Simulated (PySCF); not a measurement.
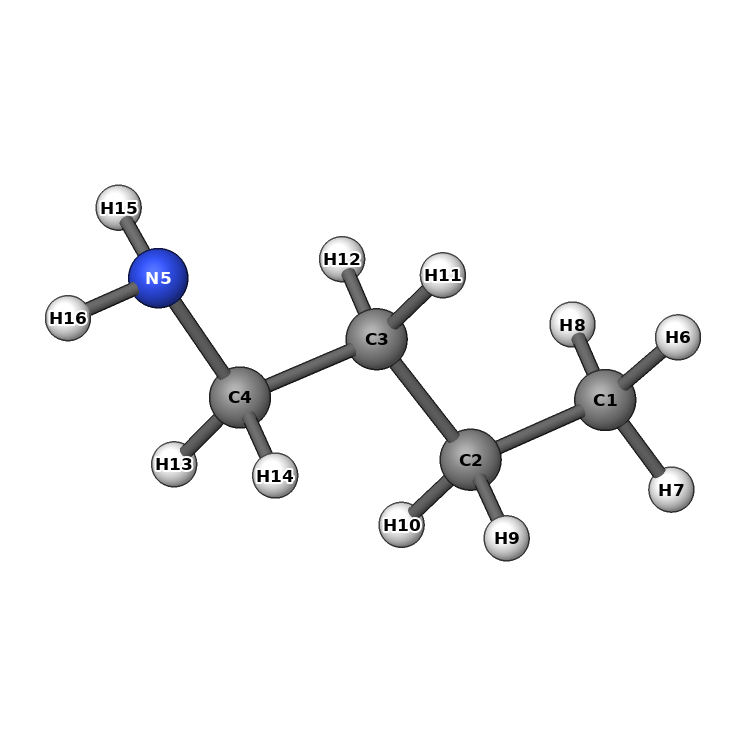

The questions are on isotropic NMR shieldings of the H atoms. The geometry was computed by an optimisation with PBE0-D3(BJ)/def2-SVP. No frequency run is at hand to confirm it as a minimum. Method: GIAO mPW1PW91/pcSseg-2 NMR shielding, non-relativistic, gas phase (PySCF 2.14.0).

> Which H atom is the most shielded (lowest chemical shift)?

H15 (31.14 ppm).

> Which H atom is the least shielded (highest chemical shift)?

H13 (28.41 ppm).

> How wide is the range of H shifts?

2.73 ppm.

List the isotropic NMR shieldings of the H atoms.

| atom | σ (ppm) |
| --- | --- |
| H6 | 30.38 |
| H7 | 30.14 |
| H8 | 30.46 |
| H9 | 30.07 |
| H10 | 30.05 |
| H11 | 29.74 |
| H12 | 30.18 |
| H13 | 28.41 |
| H14 | 28.83 |
| H15 | 31.14 |
| H16 | 30.62 |

The mPW1PW91/pcSseg-2 NMR shielding run behind this (16 atoms in its input) needed 46 s (wall time) on one thread (processor not recorded).
